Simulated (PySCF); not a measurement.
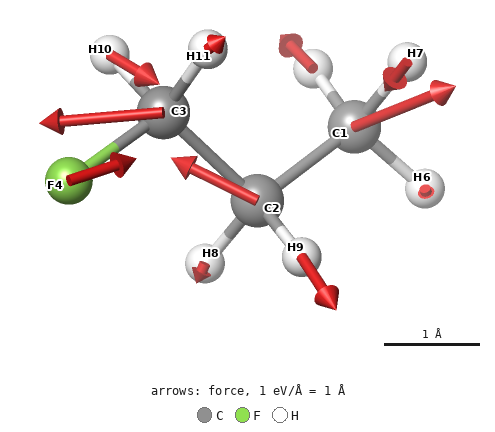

Starting geometry of C3H7F with the computed forces as red arrows. Style: ball-and-stick. Shown at a tilt.

The start comes from GFN2-xTB. Its atoms were then displaced at random by about 0.01 Å.

These are results of PBE0-D3(BJ)/def2-TZVP geometry optimisation, gas phase (PySCF), not measurements. 

**What follows when this structure is relaxed?**

It isn't relaxed: the largest force vector, on a C atom, is 1.42 eV/Å. The final displacements follow the starting forces only in part (cosine between the two patterns 0.67). The largest moves after the best rigid fit, 0.030 Å, are those of F and H atoms. Largest moves by element: H 0.030 Å, F 0.030 Å, C 0.026 Å. Among the contacts that change: C–F 1.414 → 1.384 Å, C–H 1.118 → 1.095 Å, C–H 1.071 → 1.093 Å, C–C 1.498 → 1.520 Å. Among the angles between lasting bonds that change: F–C–H 104.7° → 107.6°. The energy falls by 0.068 eV in 7 geometry steps. Cost: 47 s on 1 thread of Intel(R) Xeon(R) 6975P-C (shared host).
